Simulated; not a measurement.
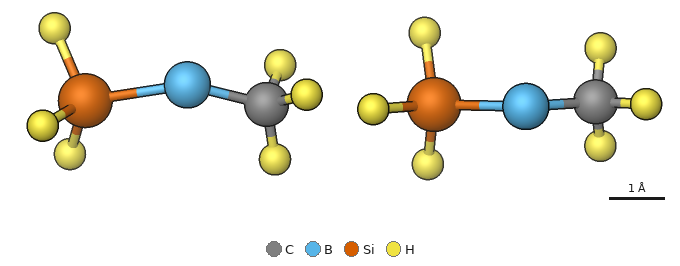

Two geometries of CH$_{6}$BSi (multiplicity 2) (coarse preliminary run), drawn at one scale. One is the start of a relaxation, the other its converged end. The picture is a ball-and-stick view, seen at a tilt.

Computed with UKS PBE-D4/def2-SVP. Set-up: force threshold 0.03 eV/Å; at most 200 steps.

### Which one is relaxed?

The left one is the relaxed one. The start comes from a force field. An H atom moves most after the best rigid fit: 0.61 Å. Largest moves by element: H 0.61 Å, B 0.57 Å, C 0.22 Å, Si 0.19 Å. Some distances before and after: H–Si 1.412 → 1.517 Å, B–Si 1.927 → 1.987 Å, C–H 1.058 → 1.114 Å, C–H 1.150 → 1.110 Å. Among the angles between lasting bonds that change: C–B–Si 119.2° → 143.2°, B–C–H 112.6° → 102.6°, B–Si–H 110.8° → 119.0°. Among other motions, groups turn about B–Si by about 55°, B–C by about 20°. After 15 accepted moves (17 points after the start) the energy has fallen by 0.479 eV. The largest force component goes from 3.5 to 0.024 eV/Å. The line search rejected the trial steps at points 3, 8 of the run, counted from 0. The forces were under the threshold at step 12 (counted from 0), but the run went on from there.

Run time: the run behind this (9 atoms in its input) needed 23 s (wall time) on 2 threads (processor not recorded). The program was a development build.
